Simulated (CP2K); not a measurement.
**YHClOF (SMILES [OH][Y]([F])[Cl]): a chain of runs**

We compute a structure relaxation (GFN2-xTB), then vibrational wavenumbers of YHClOF. 

Program for the calculation: CP2K 2026.2.

6 further runs of the same task are left out: 6 that didn't finish.

## Step 1: The structure to begin with

The species is YHClOF (5 atoms), meant as a singlet with charge 0. SMILES: `[OH][Y]([F])[Cl]`. Geometry: relaxed at PBE0-D4/def2-TZVP. This is one conformer, not always the lowest. The run starts from this shape.

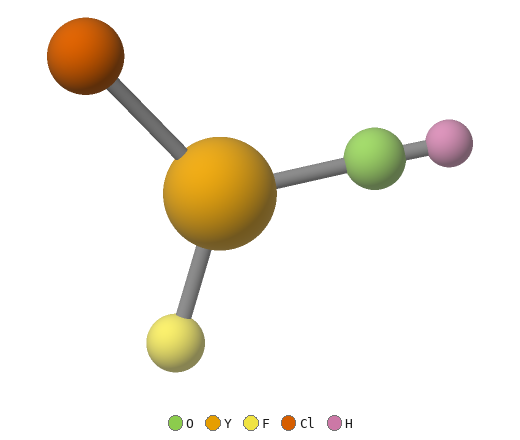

Viewed from a chosen angle; oxygen green, yttrium amber, fluorine yellow, chlorine orange, hydrogen pink.

## Step 2: A structure relaxation at GFN2-xTB (run 1)

Contents of calc.inp:

```
&GLOBAL
  PROJECT calc
  RUN_TYPE GEO_OPT
  PRINT_LEVEL LOW
&END GLOBAL

&MOTION
  &GEO_OPT
    OPTIMIZER BFGS
    MAX_ITER 100
    MAX_FORCE 1.0E-04
    RMS_FORCE 6.7E-05
  &END GEO_OPT
  &PRINT
    &TRAJECTORY
      &EACH
        GEO_OPT 1
      &END EACH
    &END TRAJECTORY
    &FORCES ON
      &EACH
        GEO_OPT 1
      &END EACH
    &END FORCES
    &RESTART OFF
    &END RESTART
    &RESTART_HISTORY OFF
    &END RESTART_HISTORY
  &END PRINT
&END MOTION

&FORCE_EVAL
  METHOD QUICKSTEP
  &DFT
    &QS
      METHOD XTB
      EPS_DEFAULT 1.0E-10
      &XTB
        GFN_TYPE TBLITE
        &TBLITE
          METHOD GFN2
        &END TBLITE
        CHECK_ATOMIC_CHARGES F
      &END XTB
    &END QS
    &POISSON
      PERIODIC NONE
      POISSON_SOLVER ANALYTIC
    &END POISSON
    &SCF
      SCF_GUESS ATOMIC
      EPS_SCF 1.0E-07
      MAX_SCF 150
      ADDED_MOS 4
      &DIAGONALIZATION
        ALGORITHM STANDARD
      &END DIAGONALIZATION
      &MIXING
        METHOD DIRECT_P_MIXING
        ALPHA 0.4
      &END MIXING
      &SMEAR ON
        METHOD FERMI_DIRAC
        ELECTRONIC_TEMPERATURE [K] 300
      &END SMEAR
    &END SCF
    &PRINT
      &MOMENTS
        PERIODIC F
        REFERENCE COM
        MAX_MOMENT 1
      &END MOMENTS
      &MULLIKEN OFF
      &END MULLIKEN
      &HIRSHFELD OFF
      &END HIRSHFELD
    &END PRINT
  &END DFT
  &SUBSYS
    &CELL
      ABC 19.3 20.2 18
      PERIODIC NONE
    &END CELL
    &COORD
      UNIT bohr
      O      1.0198852     2.4035427     0.8488650
      Y     -0.2360268    -0.9749097    -0.2528454
      F      1.9290324    -3.9737161     0.4454084
      Cl    -4.3590313    -1.4592465    -2.4279201
      H      1.6463294     4.0039517     1.3864921
    &END COORD
    &TOPOLOGY
      &CENTER_COORDINATES
      &END CENTER_COORDINATES
    &END TOPOLOGY
  &END SUBSYS
&END FORCE_EVAL
```

The run is started by

```sh
$ OMP_NUM_THREADS=1 cp2k.psmp -i calc.inp > calc.out 2>&1
```

Standard output:

```text
CP2K| version string:                                       CP2K version 2026.2
 CP2K| Input file name                                                  calc.inp

 GLOBAL| Basis set file name                                           BASIS_SET
 GLOBAL| Potential file name                                           POTENTIAL
 GLOBAL| Coordinate file name                                      __STD_INPUT__
 GLOBAL| Method name                                                        CP2K
 GLOBAL| Project name                                                       calc
 GLOBAL| Run type                                                        GEO_OPT
 GLOBAL| FFT library                                                       FFTW3
 GLOBAL| Diagonalization library                                       ScaLAPACK
 GLOBAL| Global print level                                                  LOW
 GLOBAL| Total number of message passing processes                             1
 GLOBAL| Number of threads for this process                                    1
 GLOBAL| CPU model name                                                  UNKNOWN

 GENERATE|  Preliminary Number of Bonds generated:                             0
 GENERATE|  Achieved consistency in connectivity generation.

                  #####   #####        #     #   #     #       #
                 #     # #     #      #    ##### #     #   # #####  ####
                 #     # #           #       #   ###   #       #   #    #
                 #     #  #####     #        #   #  #  #   #   #   ######
                 #   # #       #   #         #   #   # #   #   #   #
                 #    #  #     #  #          #   #  #  # # #   #    #   #
                  #### #  #####  #           #   ###   ##  #   #     ###

                                   GFN2-xTB
                                 Version 0.0

 TOTAL NUMBERS AND MAXIMUM NUMBERS

  Total number of            - Atomic kinds:                                   5
                             - Atoms:                                          5
                             - Shell sets:                                    11
                             - Shells:                                        11
                             - Primitive Cartesian functions:                 41
                             - Cartesian basis functions:                     29
                             - Spherical basis functions:                     27

  Maximum angular momentum of the orbital basis functions:                     2

 SCF PARAMETERS         Density guess:                                    ATOMIC
                        --------------------------------------------------------
                        max_scf:                                             150
                        max_scf_history:                                       0
                        max_diis:                                              4
                        --------------------------------------------------------
                        eps_scf:                                        1.00E-07
                        eps_scf_history:                                0.00E+00
                        eps_diis:                                       1.00E-01
                        eps_eigval:                                     1.00E-05
                        --------------------------------------------------------
                        level_shift [a.u.]:                             0.000000
                        added MOs                                        15    0
                        --------------------------------------------------------
                        Mixing method:                           DIRECT_P_MIXING
                        --------------------------------------------------------
                        Smear method:                                FERMI_DIRAC
                        Electronic temperature [K]:                        300.0
                        Electronic temperature [a.u.]:                  9.50E-04
                        Accuracy threshold:                             1.00E-10
                        --------------------------------------------------------
                        No outer SCF

 BFGS| Use rational function optimization for step estimation:                NO
 BFGS| Use model Hessian for initial guess:                                  YES
 BFGS| Restart Hessian:                                                       NO
 BFGS| Trust radius:                                                       0.472

 *******************************************************************************
 ***                     STARTING GEOMETRY OPTIMIZATION                      ***
 ***                                   BFGS                                  ***
 *******************************************************************************

 Extrapolation method: initial_guess

 Number of electrons:                                                         24
 Number of occupied orbitals:                                                 12
 Number of molecular orbitals:                                                27

 Number of orbital functions:                                                 27
 Number of independent orbital functions:                                     27

 SCF WAVEFUNCTION OPTIMIZATION

[... 60 lines left out ...]
  Core Hamiltonian energy:                                    -15.28783336007853
[... 62 lines left out ...]
  Core Hamiltonian energy:                                    -15.29788675067789
[... 36 lines left out ...]
 OPT| Convergence limit for RMS step size                           0.0015000000
[... 60 lines left out ...]
 TB_DIPOLE| Dipole type                                             non-periodic
[... 73 lines left out ...]
  Repulsive potential energy:                                   0.03526507670660
[... 36 lines left out ...]
 OPT| RMS step size is converged                                              NO
[... 57 lines left out ...]
 TB_DIPOLE| Ref. Point [Bohr]      18.78358124      18.09089200      17.05389523
[... 73 lines left out ...]
  Electrostatic energy:                                         0.07920043580658
[... 38 lines left out ...]
 OPT| Convergence limit for maximum gradient                        0.0001000000
[... 55 lines left out ...]
 TB_DIPOLE| Moment [a.u.]           0.03001705       1.05204219       0.15937370
[... 73 lines left out ...]
  Self-consistent dispersion energy:                           -0.00262280874079
[... 38 lines left out ...]
 OPT| Maximum gradient is converged                                           NO
[... 55 lines left out ...]
 TB_DIPOLE| Moment [Debye]          0.11407417       2.61214525       0.41727295
[... 71 lines left out ...]
  Non-self consistent dispersion energy:                        0.00000116737592
[... 40 lines left out ...]
 OPT| Convergence limit for RMS gradient                            0.0000670000
[... 53 lines left out ...]
 TB_DIPOLE| Derivative [a.u.]       0.00000000       0.00000000       0.00000000
[... 72 lines left out ...]
  Electronic entropic energy:                                  -0.00000000000006
[... 39 lines left out ...]
 OPT| RMS gradient is converged                                               NO
[... 59 lines left out ...]
 OPT| Total energy [hartree]                                      -15.1963639084
[... 66 lines left out ...]
  Fermi energy:                                                -0.42807088543485
[... 57 lines left out ...]
  Step     Update method      Time    Convergence         Total energy    Change
[... 50 lines left out ...]
 OPT| Convergence limit for maximum step size                       0.0030000000
[... 72 lines left out ...]
  *** SCF run converged in    15 steps ***
[... 35 lines left out ...]
 OPT| Maximum step size is converged                                          NO
[... 59 lines left out ...]
  Total energy (extrapolated to T->0):                        -15.20484153331633
[... 74 lines left out ...]
  Core Hamiltonian energy:                                    -15.29662695187794
[... 36 lines left out ...]
 OPT| Convergence limit for RMS step size                           0.0015000000
[... 58 lines left out ...]
 TB_DIPOLE| Dipole type                                             non-periodic
[... 71 lines left out ...]
  Repulsive potential energy:                                   0.02670583521427
[... 36 lines left out ...]
 OPT| RMS step size is converged                                              NO
[... 58 lines left out ...]
 TB_DIPOLE| Ref. Point [Bohr]      18.43066213      18.14855483      17.59577545
[... 72 lines left out ...]
  Electrostatic energy:                                         0.06790990294269
[... 38 lines left out ...]
 OPT| Convergence limit for maximum gradient                        0.0001000000
[... 57 lines left out ...]
 TB_DIPOLE| Moment [a.u.]          -0.48601448       0.42984778       0.95186267
[... 73 lines left out ...]
  Self-consistent dispersion energy:                           -0.00253895210759
[... 38 lines left out ...]
 OPT| Maximum gradient is converged                                           NO
[... 56 lines left out ...]
 TB_DIPOLE| Moment [Debye]         -1.25876439       0.85303419       2.22289616
[... 73 lines left out ...]
  Non-self consistent dispersion energy:                        0.00000055028284
[... 40 lines left out ...]
 OPT| Convergence limit for RMS gradient                            0.0000670000
[... 54 lines left out ...]
 TB_DIPOLE| Derivative [a.u.]       0.00000000       0.00000000       0.00000000
[... 74 lines left out ...]
  Electronic entropic energy:                                  -0.00000000000000
[... 39 lines left out ...]
 OPT| RMS gradient is converged                                               NO
[... 59 lines left out ...]
 OPT| Total energy [hartree]                                      -15.2050314860
[... 66 lines left out ...]
  Fermi energy:                                                -0.42099981378310

  Total energy:                                               -15.20502590759186
  Total energy (extrapolated to T->0):                        -15.20502590759186

 TB_DIPOLE| Dipole type                                             non-periodic
 TB_DIPOLE| Ref. Point [Bohr]      18.40335749      18.18766754      17.65806561
 TB_DIPOLE| Moment [a.u.]          -0.49480939       0.28365064       0.83669945
 TB_DIPOLE| Moment [Debye]         -1.25767991       0.72096796       2.12667768
 TB_DIPOLE| Derivative [a.u.]       0.00000000       0.00000000       0.00000000

 ENERGY| Total FORCE_EVAL ( QS ) energy [hartree]            -15.205025907591857

 OPT| **************************************************************************
 OPT| Step number                                                             43
 OPT| Optimization method                                                   BFGS
 OPT| Total energy [hartree]                                      -15.2050259076
 OPT| Effective energy change [hartree]                             0.0000055784
 OPT| Predicted energy change [hartree]                            -0.0000001254
 OPT| Scaling factor                                                0.0120942161
 OPT| Step size                                                     0.0018915305
 OPT| Trust radius                                                  0.4724315332
 OPT| Decrease in energy                                                      NO
 OPT| Used time [s]                                                        0.023
 OPT|
 OPT| Maximum step size                                             0.0018915305
 OPT| Convergence limit for maximum step size                       0.0030000000
 OPT| Maximum step size is converged                                         YES
 OPT|
 OPT| RMS step size                                                 0.0009288781
 OPT| Convergence limit for RMS step size                           0.0015000000
 OPT| RMS step size is converged                                             YES
 OPT|
 OPT| Maximum gradient                                              0.0000538324
 OPT| Convergence limit for maximum gradient                        0.0001000000
 OPT| Maximum gradient is converged                                          YES
 OPT|
 OPT| RMS gradient                                                  0.0000269213
 OPT| Convergence limit for RMS gradient                            0.0000670000
 OPT| RMS gradient is converged                                              YES
 OPT| **************************************************************************
 OPT| Estimated peak process memory after this step [MiB]                    140

 *******************************************************************************
 ***                    GEOMETRY OPTIMIZATION COMPLETED                      ***
 *******************************************************************************

 write_final_structure: Optimization converged, writing XYZ file gladly:
  calc-FINAL-1_43.xyz

 write_final_structure: Optimization converged, writing CIF file gladly:
  calc-FINAL-1_43.cif

 write_final_structure: Done!

                    Reevaluating energy at the minimum

 Extrapolation method: ASPC

 Number of electrons:                                                         24
 Number of occupied orbitals:                                                 12
 Number of molecular orbitals:                                                27

 Number of orbital functions:                                                 27
 Number of independent orbital functions:                                     27

 SCF WAVEFUNCTION OPTIMIZATION

  Step     Update method      Time    Convergence         Total energy    Change
  ------------------------------------------------------------------------------
     1 TBLite/Diag 0.40E+00    0.0     3.1575E-09       -15.2050259077 -1.52E+01

  *** SCF run converged in     1 steps ***

  Core Hamiltonian energy:                                    -15.29575413860318
  Repulsive potential energy:                                   0.02692006104428
  Electrostatic energy:                                         0.06629472174607
  Self-consistent dispersion energy:                           -0.00248709258243
  Non-self consistent dispersion energy:                        0.00000054066973
  Correction for halogen bonding:                               0.00000000000000
  Electronic entropic energy:                                  -0.00000000000000
  Fermi energy:                                                -0.42099981329930

  Total energy:                                               -15.20502590772555
  Total energy (extrapolated to T->0):                        -15.20502590772555

 TB_DIPOLE| Dipole type                                             non-periodic
 TB_DIPOLE| Ref. Point [Bohr]      18.40335749      18.18766754      17.65806561
 TB_DIPOLE| Moment [a.u.]          -0.49480940       0.28365064       0.83669947
 TB_DIPOLE| Moment [Debye]         -1.25767992       0.72096794       2.12667773
 TB_DIPOLE| Derivative [a.u.]       0.00000000       0.00000000       0.00000000

 ENERGY| Total FORCE_EVAL ( QS ) energy [hartree]            -15.205025907725547

 MEMORY| Estimated peak process memory [MiB]                                 141

 -------------------------------------------------------------------------------
 -                                                                             -
 -                                T I M I N G                                  -
 -                                                                             -
 -------------------------------------------------------------------------------
 SUBROUTINE                       CALLS  ASD         SELF TIME        TOTAL TIME
                                MAXIMUM       AVERAGE  MAXIMUM  AVERAGE  MAXIMUM
 CP2K                                 1  1.0    0.002    0.002    1.122    1.122
 cp_geo_opt                           1  2.0    0.000    0.000    1.116    1.116
 geoopt_bfgs                          1  3.0    0.006    0.006    1.116    1.116
 cp_eval_at                          45  4.0    0.005    0.005    1.093    1.093
 qs_forces                           44  5.0    0.003    0.003    1.082    1.082
 qs_energies                         45  6.0    0.002    0.002    1.012    1.012
 scf_env_do_scf                      45  7.0    0.001    0.001    0.822    0.822
 scf_env_do_scf_inner_loop          683  8.0    0.073    0.073    0.820    0.820
 qs_scf_new_mos                     683  9.0    0.004    0.004    0.593    0.593
 cp_dbcsr_plus_fm_fm_t              772 10.9    0.005    0.005    0.356    0.356
 calculate_dm_sparse                728 10.0    0.003    0.003    0.338    0.338
 dbcsr_multiply_generic             982 12.0    0.019    0.019    0.305    0.305
 make_m2s                          1964 13.0    0.010    0.010    0.155    0.155
 copy_dbcsr_to_fm                  1577 10.5    0.008    0.008    0.125    0.125
 init_scf_run                        45  7.0    0.000    0.000    0.119    0.119
 -------------------------------------------------------------------------------

 -------------------------------------------------------------------------------
```

Run time: 1.3 s. Hardware: 1 thread of Arm Neoverse V2, shared host.

The path in brief:

| step | energy from the first frame kept (eV) | largest force (eV/Å) |
| --- | --- | --- |
| 1 | 0.0000 | 1.0674 |
| 3 | -0.1977 | 0.4044 |
| 5 | -0.2479 | 0.7926 |
| 7 | -0.2448 | 0.0801 |
| 9 | -0.2440 | 0.0304 |
| 11 | -0.2436 | 0.0314 |
| 13 | -0.2425 | 0.0310 |
| 15 | -0.2420 | 0.0238 |
| 17 | -0.2417 | 0.1515 |
| 19 | -0.2448 | 0.1979 |
| 21 | -0.2180 | 2.1395 |
| 23 | -0.3015 | 0.3450 |
| 25 | -0.4106 | 0.7119 |
| 27 | -0.3386 | 0.7938 |
| 29 | -0.4717 | 0.2080 |
| 31 | -0.4747 | 0.1867 |
| 33 | -0.4838 | 0.1899 |
| 35 | -0.4829 | 0.1365 |
| 37 | -0.4759 | 0.2932 |
| 39 | -0.4734 | 0.2160 |
| 41 | -0.4794 | 0.0177 |
| 43 | -0.4788 | 0.0036 |
| 44 | -0.4788 | 0.0036 |

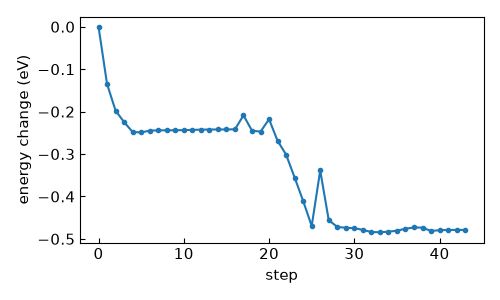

Energy along the run.

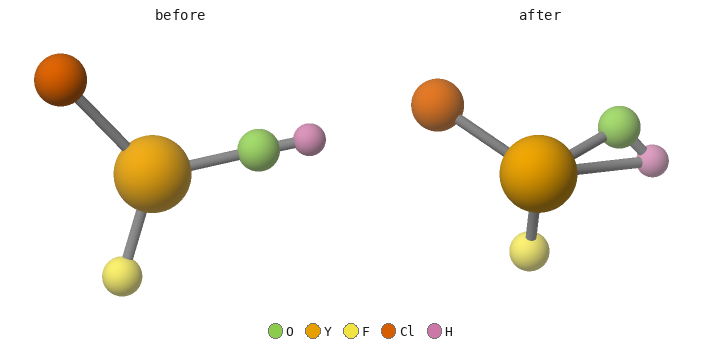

Before and after, at one scale.

After the run. Bond lengths: O1–Y2 1.934 Å, Y2–F3 1.938 Å, Y2–Cl4 2.343 Å, O1–H5 0.972 Å. Angles: O1–Y2–F3 94.2°, O1–Y2–Cl4 103.1°, F3–Y2–Cl4 97.1°, Y2–O1–H5 114.1°.

(Continued in part 2 of 2.)
